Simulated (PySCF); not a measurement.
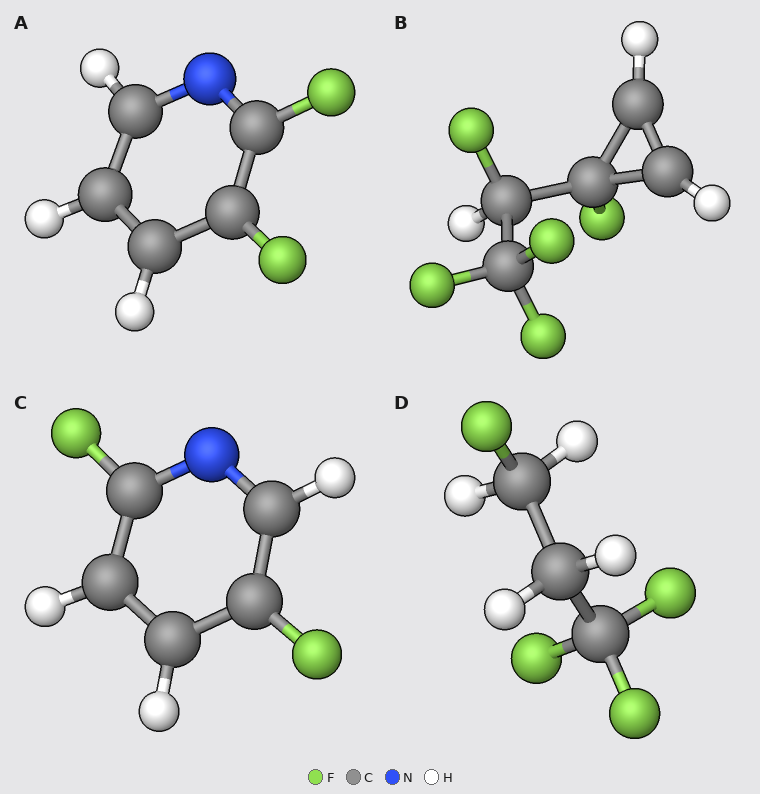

(Drawn from a calculation with PySCF.)

Match each picture to its SMILES.
(1) Fc1cccnc1F
(2) FCCC(F)(F)F
(3) F[C@H](C(F)(F)F)C1(F)C=C1
(4) Fc1ccc(F)nc1

Answer. A is (1), B is (3), C is (4), D is (2).

Timing: 4 timed runs behind this (inputs of 11 to 13 atoms) took 22 to 62 s of wall time each, on one thread (processor not recorded).
